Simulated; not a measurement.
# Minibands of GeI2/CdI2 superlattices

How do the layer thicknesses change the gap of GeI2/CdI2? The crystals are GeI2 1T layers and CdI2 1T layers, on a common net of side 4.28 Å (+0.7 % and +0.0 % against typed lattice constants near PBE's). Layer spacings come from each crystal relaxed along the normal on that net, and the joins take the mean spacing. The stacks are then relaxed. The first steps treat the bulk crystals alone.

Program: an electronic-structure code. Level of theory: PBE+D3(BJ) DFT, plane waves, PAW files, in the first sound run; inputs show where later runs differ. Results are calculated unless marked as measured.

**1. Starting point**

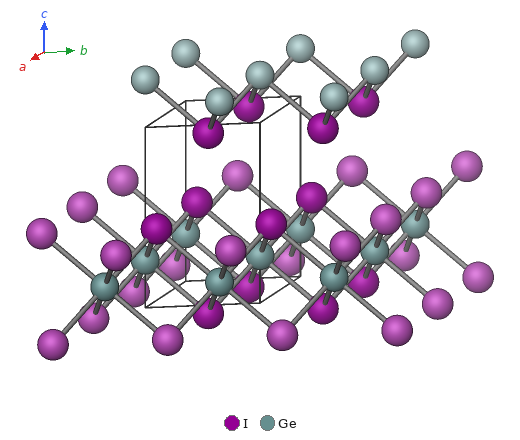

Start, viewed slightly off an axis; iodine purple, germanium teal. 2×2×1 cells are drawn. Some periodic images of atoms are drawn too.

As a file:

```cif
data_structure
_symmetry_space_group_name_H-M 'P 1'
_symmetry_Int_Tables_number 1
_cell_length_a 4.2800
_cell_length_b 4.2800
_cell_length_c 6.8400
_cell_angle_alpha 90.000
_cell_angle_beta 90.000
_cell_angle_gamma 120.000
_cell_volume 108.51
loop_
_atom_site_label
_atom_site_type_symbol
_atom_site_fract_x
_atom_site_fract_y
_atom_site_fract_z
_atom_site_occupancy
I1 I 0.33333 0.66667 0.00000 1
Ge2 Ge 0.00000 0.00000 0.26316 1
I3 I 0.66667 0.33333 0.52632 1
```

**2. Relaxing along the normal, strain 0.0071, crystal GeI2 1T layers**

The crystal is held to the common net and relaxed along the normal.

input.yaml reads:

```yaml
crystal:
  lattice:
    - [4.28, 0.0, 0.0]
    - [-2.14, 3.7065887282, 0.0]
    - [0.0, 0.0, 6.84]
  atoms:
    - { symbol: I, position: [0.3333333333, 0.6666666667, 0.0] }
    - { symbol: Ge, position: [0.0, 0.0, 0.2631578947] }
    - { symbol: I, position: [0.6666666667, 0.3333333333, 0.5263157895] }
kpoints:
  mp_grid: { grid: [6, 6, 4] }
scf:
  occupations: { method: fixed }
  max_iter: 120
hamiltonian:
  xc: pbe
  dispersion: d3bj
output: {}
relax:
  f_tol: 0.01
  max_steps: 40
  cell: { fix: [a, b, angles] }
```

Command:

```sh
dft run input.yaml --threads 4 --pin off --max-ram 10240MiB --backend cpu --events-out ev --progress --plain --runs-dir out
```

Numbers of over 12 decimals in the logs are rounded to 6 here.

Log:

```text
Engine: dft, aarch64-unknown-linux-gnu
Pseudopotentials: kind: paw
Pseudopotential: I, paw, valence charge 17, recommended cutoff 420 eV (normal), I.paw
Pseudopotential: Ge, paw, valence charge 14, recommended cutoff 420 eV (normal), Ge.paw
Functional definition: PBE
  parameter kappa = 0.804
  parameter beta = 0.066725
  exchange = pbe_x(kappa = kappa, mu = beta*pi^2/3)
  correlation = pbe_c(beta = beta)
Crystal: 3 atoms, lattice volume = 108.511 Å³
Basis set: ecut = 420 eV, 2117 PW (Γ), exchange–correlation on 60×60×96 points (8 copies of the dense FFT grid, shifted against one another)
Bands: 29, of which v1, the nominal top of the filled ones, is band 24 counted from 1 (23 counted from 0)
Symmetry: 12 space group operations
Space group: P-3m1 (ITA 164), of the structure as read, at distance tolerance 4.8e-5 Å
k-points: 24 of 144
Non-local potential: I, projectors of the file, l = 0: 2, l = 1: 2, l = 2: 2, l = 3: 2
Non-local potential: Ge, projectors of the file, l = 0: 2, l = 1: 2, l = 2: 3, l = 3: 1
PAW form: soft (Blöchl's): semilocal exchange-correlation on the pseudo side does not see the compensation charge
PAW one-centre angular grid: I, 590 points (default); XC on 64 Gauss nodes
PAW one-centre angular grid: Ge, 590 points (default); XC on 64 Gauss nodes
Initial density: superposition of atomic densities (neutral atoms: chi_scale 0, normalization atom), corrected by the library's trained network
Initial wavefunctions: pseudopotential atomic-orbital guess
Functional: x = pbe(κ = 0.804, μ = 0.219515), c = pbe(β = 0.066725)
SCF iter   1: F=—  HF=-19322.673417 eV  |F-HF|=—  |Δ(HF+E_count)|=         —  Δρ=9.84e-4  dr2=1.25e-3  ethr=1.77e-3  ⟨swp⟩=5.2  Hψ=2573  notcnv=0  defer=63
preconditioner: auto → Resta (q_TF=auto, 2.382 Å⁻¹)  ε∞=3.7  [insulator: Δε(μ)=1.894 eV  Ē_g=9.202 eV  n_scr=22 (ndim 8)  ℏωp=15.1 eV  f_vac=0.080  ε∞_Penn≈3.7]
SCF iter   2: F=—  HF=-19322.672502 eV  |F-HF|=—  |Δ(HF+E_count)|=   9.14e-4  Δρ=4.48e-4  dr2=1.18e-4  ethr=2.60e-6  ⟨swp⟩=2.2  Hψ=1520  notcnv=0  defer=68
SCF iter   3: F=—  HF=-19322.672579 eV  |F-HF|=—  |Δ(HF+E_count)|=   7.68e-5  Δρ=2.63e-4  dr2=3.73e-5  ethr=2.46e-7  ⟨swp⟩=2.0  Hψ=1248  notcnv=0  defer=38
automatic band count: iteration 3 solves 28 bands in place of 29: the levels show a gap, and the empty bands left out lie too high to hold charge; the band table lists the bands solved (type scf.n_extra_bands for more)
SCF iter   4: F=—  HF=-19322.672656 eV  |F-HF|=—  |Δ(HF+E_count)|=   7.64e-5  Δρ=6.77e-5  dr2=6.55e-6  ethr=7.76e-8  ⟨swp⟩=2.0  Hψ=1258  notcnv=0  defer=35
SCF iter   5: F=—  HF=-19322.672658 eV  |F-HF|=—  |Δ(HF+E_count)|=   2.56e-6  Δρ=3.41e-5  dr2=1.23e-6  ethr=1.36e-8  ⟨swp⟩=2.0  Hψ=1008  notcnv=0  defer=38
SCF iter   6: F=-19322.672658 eV  HF=-19322.672658 eV  |F-HF|=3.23e-8  |Δ(HF+E_count)|=   2.24e-7  Δρ=5.31e-6  dr2=4.23e-8  ethr=2.08e-10  ⟨swp⟩=4.0  Hψ=3027  notcnv=0
SCF 1 converged in 6 iterations: F = -19322.672658 eV  dr2 = 4.23e-8
  greatest PAW one-centre occupation: 0.999 electrons in one spin orbital (limit 2), on the I atom at site 2 (counted from 0), in its partial waves of l = 2
relax step   1: F+E_penalty+E_count = -19322.67265840 eV  Δ(F+E_penalty+E_count) = +0.000e0 eV  max|allowed force component| = 3.218e-1 eV/Å  Δτ_max = 0.0000 Å  P = -1.456 GPa  Ω = 108.511 Å³  fix = [a, b, alpha, beta, gamma]  reactions: a -1.450, b -1.450 GPa  (6 SCF iters, dr2 threshold 1.00e-7 eV, accepted)
Crystal: 3 atoms, lattice volume = 109.097 Å³
Basis set: ecut = 420 eV, 2141 PW (Γ), exchange–correlation on 60×60×96 points (8 copies of the dense FFT grid, shifted against one another)
Initial density: handed on by an earlier stage of this run
Initial wavefunctions: those handed on with the density
iter 1 solved again at ethr=3.15e-5 eV; its pass at ethr=3.10e-3 eV (dr2=1.51e-2 eV) is discarded
SCF iter   1: F=—  HF=-19322.692510 eV  |F-HF|=—  |Δ(HF+E_count)|=         —  Δρ=3.73e-3  dr2=1.48e-2  ethr=3.15e-5  ⟨swp⟩=2.0  Hψ=2946  notcnv=0  defer=43
automatic band count: iteration 1 solves 28 bands in place of 29: the levels show a gap, and the empty bands left out lie too high to hold charge; the band table lists the bands solved (type scf.n_extra_bands for more)
preconditioner: auto → Resta (q_TF=auto, 2.379 Å⁻¹)  ε∞=4.0  [insulator: Δε(μ)=1.870 eV  Ē_g=8.692 eV  n_scr=22 (ndim 8)  ℏωp=15.1 eV  f_vac=0.118  ε∞_Penn≈4.0]
SCF iter   2: F=—  HF=-19322.688854 eV  |F-HF|=—  |Δ(HF+E_count)|=   3.66e-3  Δρ=1.95e-3  dr2=3.16e-3  ethr=3.09e-5  ⟨swp⟩=3.0  Hψ=1161  notcnv=0  defer=45
SCF iter   3: F=—  HF=-19322.688038 eV  |F-HF|=—  |Δ(HF+E_count)|=   8.17e-4  Δρ=3.42e-4  dr2=1.60e-4  ethr=6.58e-6  ⟨swp⟩=2.9  Hψ=930  notcnv=0  defer=46
SCF iter   4: F=—  HF=-19322.688027 eV  |F-HF|=—  |Δ(HF+E_count)|=   1.07e-5  Δρ=1.19e-4  dr2=2.36e-5  ethr=3.34e-7  ⟨swp⟩=2.0  Hψ=1008  notcnv=0  defer=45
SCF iter   5: F=—  HF=-19322.688031 eV  |F-HF|=—  |Δ(HF+E_count)|=   4.16e-6  Δρ=5.89e-5  dr2=5.11e-6  ethr=4.92e-8  ⟨swp⟩=2.0  Hψ=1008  notcnv=0  defer=45
SCF iter   6: F=-19322.688034 eV  HF=-19322.688034 eV  |F-HF|=3.19e-7  |Δ(HF+E_count)|=   3.06e-6  Δρ=1.51e-5  dr2=2.98e-7  ethr=6.25e-10  ⟨swp⟩=3.8  Hψ=2851  notcnv=0
SCF 2 converged in 6 iterations: F = -19322.688034 eV  dr2 = 2.98e-7
relax step   2: F+E_penalty+E_count = -19322.68803443 eV  Δ(F+E_penalty+E_count) = -1.538e-2 eV  max|allowed force component| = 1.735e-1 eV/Å  Δτ_max = 0.1138 Å  P = -0.103 GPa  Ω = 109.097 Å³  energy of the carried Pulay correction = -6.285e-5 eV  fix = [a, b, alpha, beta, gamma]  reactions: a -0.344, b -0.344 GPa  (6 SCF iters, dr2 threshold 3.00e-7 eV, accepted)
Crystal: 3 atoms, lattice volume = 108.113 Å³
Basis set: ecut = 420 eV, 2093 PW (Γ), exchange–correlation on 60×60×96 points (8 copies of the dense FFT grid, shifted against one another)
iter 1 solved again at ethr=6.53e-6 eV; its pass at ethr=3.10e-3 eV (dr2=3.13e-3 eV) is discarded
SCF iter   1: F=—  HF=-19322.696820 eV  |F-HF|=—  |Δ(HF+E_count)|=         —  Δρ=1.70e-3  dr2=3.33e-3  ethr=6.53e-6  ⟨swp⟩=2.4  Hψ=3749  notcnv=0  defer=45
automatic band count: iteration 1 solves 28 bands in place of 29: the levels show a gap, and the empty bands left out lie too high to hold charge; the band table lists the bands solved (type scf.n_extra_bands for more)
preconditioner: auto → Resta (q_TF=auto, 2.383 Å⁻¹)  ε∞=4.1  [insulator: Δε(μ)=1.878 eV  Ē_g=8.640 eV  n_scr=22 (ndim 8)  ℏωp=15.2 eV  f_vac=0.098  ε∞_Penn≈4.1]
SCF iter   2: F=—  HF=-19322.696041 eV  |F-HF|=—  |Δ(HF+E_count)|=   7.79e-4  Δρ=8.15e-4  dr2=4.70e-4  ethr=6.53e-6  ⟨swp⟩=3.2  Hψ=1306  notcnv=0  defer=45
SCF iter   3: F=—  HF=-19322.695947 eV  |F-HF|=—  |Δ(HF+E_count)|=   9.39e-5  Δρ=2.34e-4  dr2=4.12e-5  ethr=9.80e-7  ⟨swp⟩=2.9  Hψ=1237  notcnv=0  defer=42
SCF iter   4: F=—  HF=-19322.695930 eV  |F-HF|=—  |Δ(HF+E_count)|=   1.67e-5  Δρ=3.89e-5  dr2=2.35e-6  ethr=8.59e-8  ⟨swp⟩=3.0  Hψ=1174  notcnv=0  defer=25
SCF iter   5: F=—  HF=-19322.695931 eV  |F-HF|=—  |Δ(HF+E_count)|=   1.31e-6  Δρ=1.97e-5  dr2=5.46e-7  ethr=6.25e-10  ⟨swp⟩=5.0  Hψ=2592  notcnv=0
SCF iter   6: F=-19322.695931 eV  HF=-19322.695931 eV  |F-HF|=5.70e-8  |Δ(HF+E_count)|=   1.02e-7  Δρ=7.29e-6  dr2=5.60e-8  ethr=6.25e-10  ⟨swp⟩=4.8  Hψ=2305  notcnv=0
SCF 3 converged in 6 iterations: F = -19322.695931 eV  dr2 = 5.60e-8
relax step   3: F+E_penalty+E_count = -19322.69593122 eV  Δ(F+E_penalty+E_count) = -7.897e-3 eV  max|allowed force component| = 7.016e-3 eV/Å  Δτ_max = 0.0500 Å  P = -0.558 GPa  Ω = 108.113 Å³  energy of the carried Pulay correction = +4.292e-5 eV  fix = [a, b, alpha, beta, gamma]  reactions: a -0.745, b -0.745 GPa  (6 SCF iters, dr2 threshold 3.00e-7 eV, accepted)
[...]
relax step   4: F+E_penalty+E_count = -19322.69634361 eV  Δ(F+E_penalty+E_count) = -4.124e-4 eV  max|allowed force component| = 7.427e-3 eV/Å  Δτ_max = 0.0061 Å  P = -0.510 GPa  Ω = 107.615 Å³  energy of the carried Pulay correction = +9.676e-5 eV  fix = [a, b, alpha, beta, gamma]  reactions: a -0.715, b -0.715 GPa  (5 SCF iters, dr2 threshold 8.64e-8 eV, accepted)
[...]
relax step   5: F+E_penalty+E_count = -19322.69647516 eV  Δ(F+E_penalty+E_count) = -1.316e-4 eV  max|allowed force component| = 2.332e-4 eV/Å  Δτ_max = 0.0022 Å  P = -0.455 GPa  Ω = 107.294 Å³  energy of the carried Pulay correction = +1.317e-4 eV  fix = [a, b, alpha, beta, gamma]  reactions: a -0.676, b -0.676 GPa  (5 SCF iters, dr2 threshold 2.50e-8 eV, accepted)
Initial wavefunctions: pseudopotential atomic-orbital guess (no wavefunctions were taken with the density)
iter 1 solved again at ethr=3.16e-7 eV; its pass at ethr=3.10e-3 eV (dr2=1.51e-4 eV) is discarded
SCF iter   1: F=—  HF=-19322.696352 eV  |F-HF|=—  |Δ(HF+E_count)|=         —  Δρ=8.56e-6  dr2=2.79e-8  ethr=3.16e-7  ⟨swp⟩=3.0  Hψ=4372  notcnv=0  defer=68
eigensolver tolerance schedule: the retry pair's looser diagonalisation over-reported the residual by 5418.41 of it (diagonalisation noise at 1.23 of the residual, at the tolerance the schedule requests for it); recorded, not acted on — ethr = c·dr2/N_el stays at c = 1.0e-1
preconditioner: auto → Resta (q_TF=auto, 2.386 Å⁻¹)  ε∞=3.7  [insulator: Δε(μ)=1.870 eV  Ē_g=9.319 eV  n_scr=22 (ndim 8)  ℏωp=15.2 eV  f_vac=0.094  ε∞_Penn≈3.7]
SCF iter   2: F=—  HF=-19322.696335 eV  |F-HF|=—  |Δ(HF+E_count)|=   1.69e-5  Δρ=5.30e-6  dr2=1.46e-8  ethr=5.82e-11  ⟨swp⟩=2.8  Hψ=1328  notcnv=0  defer=60
SCF iter   3: F=—  HF=-19322.696335 eV  |F-HF|=—  |Δ(HF+E_count)|=   1.44e-8  Δρ=1.69e-6  dr2=2.56e-9  ethr=3.04e-11  ⟨swp⟩=2.0  Hψ=1008  notcnv=0  defer=60
SCF iter   4: F=—  HF=-19322.696335 eV  |F-HF|=—  |Δ(HF+E_count)|=   4.66e-9  Δρ=4.93e-7  dr2=5.06e-10  ethr=5.32e-12  ⟨swp⟩=2.0  Hψ=1008  notcnv=0  defer=60
SCF iter   5: F=—  HF=-19322.696335 eV  |F-HF|=—  |Δ(HF+E_count)|=  9.31e-10  Δρ=2.34e-7  dr2=1.44e-10  ethr=1.05e-12  ⟨swp⟩=2.0  Hψ=1008  notcnv=0  defer=60
SCF iter   6: F=-19322.696335 eV  HF=-19322.696335 eV  |F-HF|=2.18e-11  |Δ(HF+E_count)|=  3.31e-10  Δρ=6.80e-8  dr2=6.95e-12  ethr=1.00e-12  ⟨swp⟩=5.0  Hψ=3261  notcnv=0
SCF 6 converged in 6 iterations: F = -19322.696335 eV  dr2 = 6.95e-12
relax step   6: F+E_penalty+E_count = -19322.69633515 eV  Δ(F+E_penalty+E_count) = +1.400e-4 eV  max|allowed force component| = 2.307e-4 eV/Å  Δτ_max = 0.0000 Å  P = -0.454 GPa  Ω = 107.294 Å³  fix = [a, b, alpha, beta, gamma]  reactions: a -0.675, b -0.675 GPa  stress off target by 1.08e-2 GPa on what of the cell is left free  SCF on the basis re-selected at this cell (its energy is not comparable with the rows above)  (6 SCF iters)
basis re-selected at this cell: Δ(F+E_penalty+E_count) = +1.400e-4 eV, ΔP = +0.001 GPa vs the last step (what re-selecting the basis moved, of the pressure what is left beyond the Pulay correction that the steps carried, after the strain that the cell walked since its last selection, with what the two solves' SCF thresholds leave and, on support functions, any second-order correction that the steps lacked; it is no m [...]
SCF converged after 6 iterations
Free energy (F): -19322.696335 eV
Harris-Foulkes:  -19322.696335 eV  (|F-HF|=2.18e-11)
Internal energy: -19322.696335 eV  (E = F + TS)
E sigma→0 (E₀):  -19322.696335 eV
Fermi energy:    5.633120 eV
--- Per-component energies (eV) ---
  E_band       = -942.645634
  E_kinetic    = 485.286687
  E_local      = -6707.848272  (includes V_loc(G=0)·N_el)
  E_nonlocal   = 229.875810
  E_hartree    = 3250.645417
  E_xc         = -330.702546
  E_vxc        = -320.078115  (∫ρ·V_xc dr)
  E_paw        = -11644.267045  (= ΣΔE_a)
  E_vpaw       = -1131.172830  (= ΣTr[D̂ρ^β])
  E_aug_tail   = 0.000292  (compensation charges beyond the density's cutoff)
  E_ewald      = -4604.790595
  E_disp       = -0.896084  (pairwise vdW)
  E_smearing   = -0.000000  (= −TS)
  E_closure    = 0.000000  (closes the sum)
  Σ components = -19322.696335   (vs F -19322.696335, Δ=0.00e0)
--- Forces (eV/Å), atoms counted from 1 ---
  atom   1  I      0.00000000     0.00000000    -0.00023071
  atom   2  Ge    -0.00000000     0.00000000     0.00000000
  atom   3  I      0.00000000    -0.00000000     0.00023071
  max |Σ_I F_I| component: 2.31e-18 eV/Å
--- Stress (GPa, compression-positive) ---
       -0.675495      -0.000000       0.000000
        0.000000      -0.675495      -0.000000
        0.000000      -0.000000      -0.010794
  P = ⅓ Tr σ = -0.4539 GPa (-4.539 kbar)
--- Relaxed structure (5 steps of the walk, 5 accepted, 1 SCFs on fresh bases) ---
  F+E_penalty+E_count = -19322.69633515 eV   max|allowed force component| = 2.307e-4 eV/Å   (the final SCF, on the basis selected at the relaxed cell)
  cell:  # Å, volume = 107.2938 Å³
    - [4.280000, 0, 0]
    - [-2.140000, 3.706589, 0]
    - [0, 0, 6.763268]
  atoms:
    - { symbol: I, position: [0.333333, 0.666667, 0.00811038] }
    - { symbol: Ge, position: [0, 0, 0.263158] }
    - { symbol: I, position: [0.666667, 0.333333, 0.518205] }
```

Wall time 4.8 s (4 threads of Arm Neoverse V2, shared host); peak memory 0.44 GiB.

Step by step:

```tsv
step	energy less that of the first step (eV)	largest force component (eV/Å)	pressure (GPa)	volume (Å³)
1	0.0000	0.3218	-1.46	108.51
2	-0.0154	0.1735	-0.10	109.10
3	-0.0233	0.0070	-0.56	108.11
4	-0.0237	0.0074	-0.51	107.62
5	-0.0238	0.0002	-0.45	107.29
6*	-0.0237	0.0002	-0.45	107.29
```

Relaxation steps marked * repeat the geometry before them on a plane-wave basis chosen anew for their cell, so energy and pressure can jump there.

The run keeps the 12 symmetry operations that it works with, so distortions that break them were not tested.

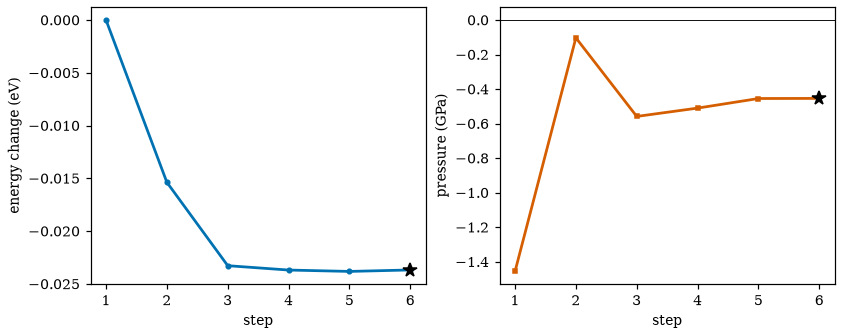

Energy and pressure along the relaxation. Stars mark steps on a basis chosen anew.

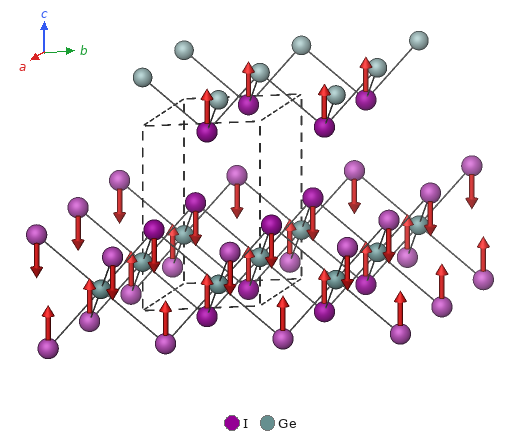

Displacements in the relaxation, exaggerated, measured against the changing cell; the longest in the cell stands for 0.05 Å. 2×2×1 cells are drawn. Some periodic images of atoms are drawn too.

```tsv
conventional cell, symmetrised	before	after	change
a (Å)	4.280	4.280	+0.0 %
b (Å)	4.280	4.280	+0.0 %
c (Å)	6.840	6.763	-1.1 %
volume (Å³/atom)	36.17	35.76	-1.1 %
```

The atoms that moved most (Å, as changes of fractional coordinates times the final cell):

```tsv
atom	dx	dy	dz	length
I3	0.000	0.000	-0.055	0.055
I1	0.000	0.000	0.055	0.055
```

The relaxed structure:

```xyz
3
Lattice="4.2800 0.0000 0.0000 -2.1400 3.7066 0.0000 0.0000 0.0000 6.7633" Properties=species:S:1:pos:R:3 pbc="T T T"
I     0.0000    2.4711    0.0549
Ge    0.0000    0.0000    1.7798
I     2.1400    1.2355    3.5048
```

Numbers from this step:

```yaml
free_energy: -19322.6963 eV
fermi_energy: 5.633 eV
pressure: -0.4539 GPa
```

The relaxation ends with a largest force component of 2.3e-4 eV/Å.

**3. The bulk crystal and its band edges, strain 0.0071, crystal GeI2 1T layers**

This step: PBE DFT, plane waves, PAW files.

The band edges of this cell are searched, off the mesh as well.

input.yaml reads:

```yaml
crystal:
  lattice:
    - [4.28, 0.0, 0.0]
    - [-2.14, 3.7065887282, 0.0]
    - [0.0, 0.0, 6.7632677568]
  atoms:
    - { symbol: I, position: [0.3333333333, 0.6666666667, 0.0081103766] }
    - { symbol: Ge, position: [0.0, 0.0, 0.2631578947] }
    - { symbol: I, position: [0.6666666667, 0.3333333333, 0.5182054129] }
kpoints:
  mp_grid: { grid: [8, 8, 4] }
  band_path: { path: [VBM, CBM], npoints: 24 }
scf:
  occupations: { method: fixed }
  max_iter: 120
hamiltonian:
  xc: pbe
output:
  eigenvalues: true
checkpoint:
  write: GeI2.run
  compress: false
  write_wavefunctions: false
```

Log:

```text
[...]
Crystal: 3 atoms, lattice volume = 107.294 Å³
Basis set: ecut = 420 eV, 2093 PW (Γ)
Bands: 29, of which v1, the nominal top of the filled ones, is band 24 counted from 1 (23 counted from 0)
Symmetry: 12 space group operations
[...]
k-points: 35 of 256
[...]
SCF iter   1: F=—  HF=-19321.802567 eV  |F-HF|=—  |Δ(HF+E_count)|=         —  Δρ=9.02e-4  dr2=8.57e-4  ethr=1.77e-3  ⟨swp⟩=5.1  Hψ=3765  notcnv=0  defer=97
[...]
SCF iter   6: F=-19321.801837 eV  HF=-19321.801837 eV  |F-HF|=1.07e-8  |Δ(HF+E_count)|=   6.71e-7  Δρ=5.16e-6  dr2=4.30e-8  ethr=2.08e-10  ⟨swp⟩=10.0  Hψ=5445  notcnv=0
SCF 1 converged in 6 iterations: F = -19321.801837 eV  dr2 = 4.30e-8
[...]
NSCF: frozen V_eff on 34 k-points
[...]
SCF converged after 6 iterations
Free energy (F): -19321.801837 eV
[...]
Internal energy: -19321.801837 eV  (E = F + TS)
E sigma→0 (E₀):  -19321.801837 eV
Fermi energy:    5.594984 eV
[...]
--- Band table (eV; the first three rows and the last of 35) ---
  k-point 0: bands = [... 20 lower, 4.4526, 4.5563, 4.5563, 4.8053, 7.7665, 8.3332, 8.3332, 12.2694, ... 1 higher]
  k-point 1: bands = [... 20 lower, 4.3824, 4.6518, 4.6518, 5.3192, 7.6344, 8.2347, 8.2347, 12.3130, ... 1 higher]
  k-point 2: bands = [... 20 lower, 4.3448, 4.7155, 4.7155, 5.5950, 7.5029, 8.1396, 8.1396, 12.0693, ... 1 higher]
  k-point 34: bands = [... 20 lower, 2.5829, 4.5601, 4.6229, 5.4921, 8.6849, 8.8234, 9.2742, 12.3904, ... 1 higher]
```

The job ended after 5.5 s (4 threads; peak memory 0.42 GiB; 20 s of CPU time).

Reading the cycles: dr2 is the Hartree energy of the density residual (eV), the measure of convergence; HF is the Harris–Foulkes estimate of the energy, which meets the free energy F at convergence.

This step gave:

| Item | Value |
| --- | --- |
| free energy | -19321.8018 eV |
| Fermi energy | 5.595 eV |
| gap on the k-mesh | 1.908 eV |
| gap on path | 1.867 eV, by band count; negative where bands overlap |
| edge places on path | 0, 0.4062 1/A along the path |

Electronic bands along the path, in eV, zero at the Fermi level (highest filled level under fixed occupations); # counts the bands kept:

```tsv
point	#3	#4	#5	#6	#7	#8	#9	#10
VBM	-2.03	-1.78	-0.87	-0.78	0.04	2.32	2.89	3.18
CBM	-1.25	-1.25	-0.88	-0.88	0.00	1.91	2.54	2.54
```

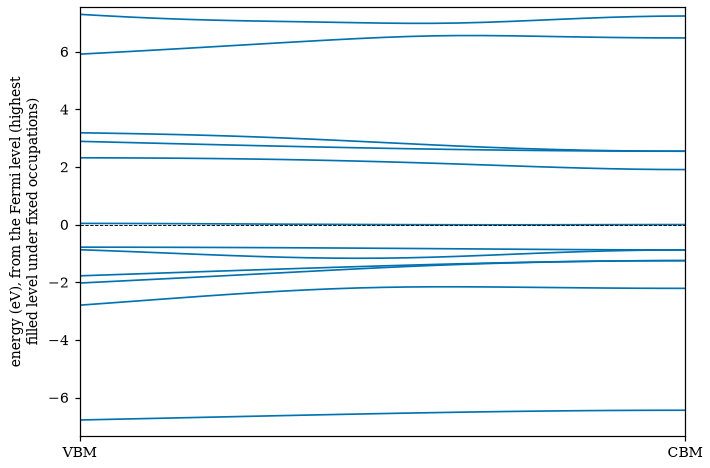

Electronic bands along the path.

The searched edges give 1.87 eV, under the 1.91 eV of the mesh, which misses an edge.

(Continued in part 2 of 5.)

[Logs are printed without paths, hosts, clocks, repeated set-up lines and the standing remarks that a program may print on its own settings, such as how far it seeks lower states.]

[Hosts, paths, dates, database ids (printed as entryN), source tags and the programs' standing remarks are cut or masked in the printed files.]
